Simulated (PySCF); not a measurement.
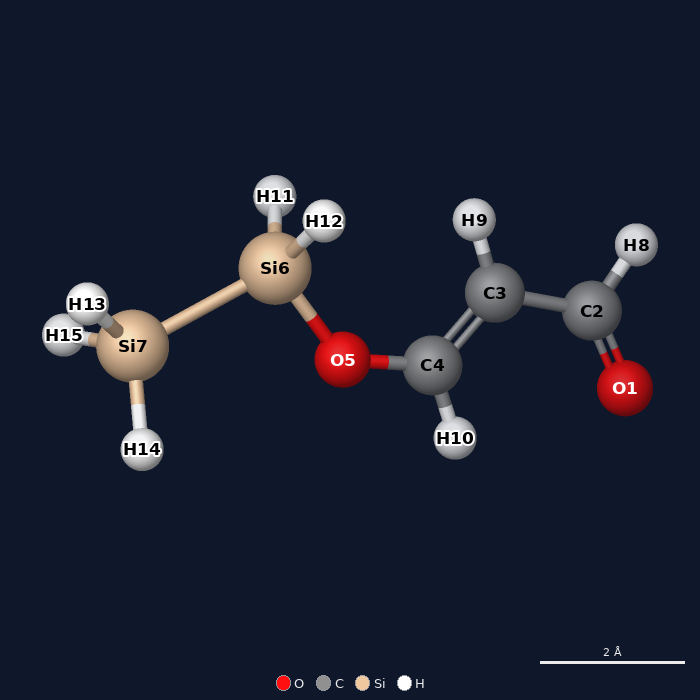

The view is orthographic, and the bar gives the scale. The geometry was computed by an optimisation with GFN2-xTB. No frequency run is at hand to confirm it as a minimum.

Give an XYZ file in the frame of the picture: x to the right, y up, z towards the viewer, origin at the mean of the atomic positions.

```xyz
15
C3H8O2Si2
O    3.73  -1.01  -1.32
C    3.27   0.07  -1.03
C    1.92   0.32  -0.56
C    1.05  -0.69  -0.42
O   -0.20  -0.61  -0.01
Si  -1.14   0.66   0.48
Si  -3.12  -0.42   0.91
H    3.89   0.99  -1.11
H    1.63   1.34  -0.34
H    1.37  -1.70  -0.66
H   -1.14   1.66  -0.60
H   -0.46   1.32   1.60
H   -3.75   0.17   2.10
H   -2.99  -1.86   1.16
H   -4.08  -0.27  -0.19
```

Cost: the TDDFT B3LYP/def2-SVPD run behind this (15 atoms in its input) needed 71 s of wall time on one thread of Arm Neoverse N1, with a peak memory of 0.86 GiB. The host was shared, so the time is rough.
